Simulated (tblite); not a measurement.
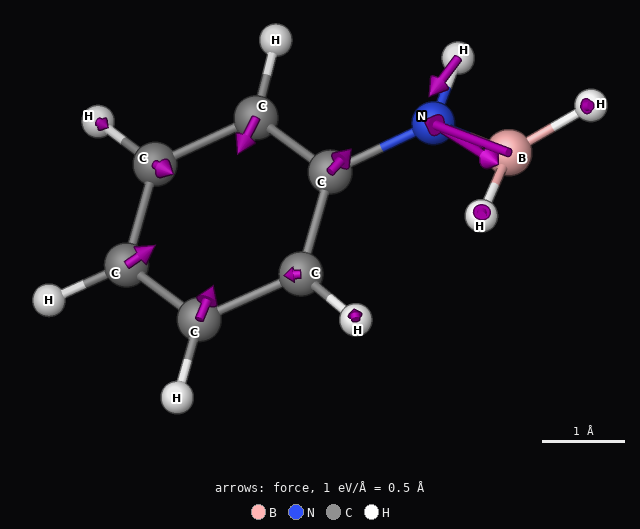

Starting geometry of C₆H₈BN with the computed forces as purple arrows. The picture is a ball-and-stick view, seen at a tilt.

Level of theory: GFN2-xTB geometry optimisation, gas phase (tblite). 

**What follows when this structure is relaxed?**

It isn't relaxed: the largest force vector, on the N atom, is 3.22 eV/Å. The final displacements have little in common with the starting forces (cosine between the two patterns 0.25). An H atom moves most after the best rigid fit: 0.53 Å. By element the largest moves are H 0.53 Å, N 0.20 Å, C 0.15 Å, B 0.15 Å. Among the contacts that change: B–N 1.544 → 1.390 Å, C–N 1.429 → 1.396 Å, H–N 1.038 → 1.013 Å, C–C 1.414 → 1.395 Å. Bond angles that change, for instance: C–N–H 119.5° → 110.7°, B–N–C 124.7° → 131.5°, C–C–H 117.6° → 120.0°. Over 60 geometry steps the energy falls by 12.3 kcal/mol.

Timing: the GFN2-xTB geometry optimisation behind this (16 atoms in its input) took 0.32 s on one thread of Arm Neoverse V1, with a peak memory of 0.18 GiB. The host was shared, so the time is rough.
